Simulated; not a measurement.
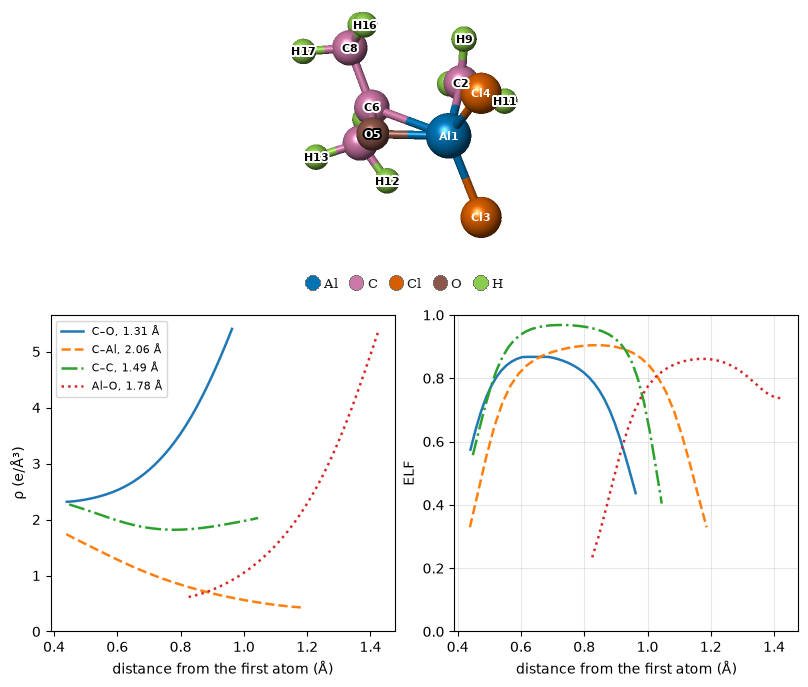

Figure. C4H9AlCl2O. Electron density and ELF along straight lines between neighbouring atoms. The curves leave out the atomic cores. The structure is drawn too.

A transition-state structure; geometry: PBE0-D4/def2-TZVP.

All numbers below come from RKS PBE0-D4/def2-TZVPP.

```xyz
17

Al   -1.7600    0.4629   -0.5208
C    -0.7034   -1.2874   -0.2364
Cl   -2.0603    0.7817   -2.5848
Cl   -3.4606    0.3506    0.7089
O    -0.4882    1.5263    0.1388
C     0.4033    0.5761    0.2139
C     1.4319    0.5436   -0.8734
C     0.8265    0.1502    1.5807
H    -0.9505   -1.6959    0.7436
H     0.2531   -1.6760   -0.5738
H    -1.4275   -1.6954   -0.9671
H     0.9662    0.6203   -1.8558
H     2.0491    1.4381   -0.7285
H     2.0735   -0.3345   -0.8199
H     1.3609   -0.7983    1.5754
H    -0.0247    0.1103    2.2581
H     1.5108    0.9275    1.9411
```

### Compare the contacts.

C–O (1.31 Å): the density is about 2.7 e/Å³ at the midpoint; the ELF peaks at about 0.85 between the atoms; a polar covalent bond.
C–Al (2.06 Å): ρ at the midpoint is about 0.53 e/Å³; the ELF peaks at about 0.90 between the atoms; a shared but strongly polarised pair.
C–C (1.49 Å): ρ at the midpoint is about 1.8 e/Å³; the ELF peaks at about 0.95 between the atoms (localised, covalent bonding).
Al–O (1.78 Å): the density is about 0.73 e/Å³ at the midpoint; the ELF peaks at about 0.85 in the valence shell of O, 0.6 Å from its nucleus, and is about 0.50 at the midpoint.

Timing: the PBE0-D4/def2-TZVPP run behind this (17 atoms in its input) took 3.6 s of wall time on one NVIDIA H100 GPU, with 4 threads of AMD EPYC 7R13. The command was `dft run in.yaml --threads 4 --pin off --events-out ev --progress --plain --max-ram 63488MiB --backend cuda --devices 0, --max-vram 37GiB`. The host and GPU were shared, so the time is rough. The program was a development build.
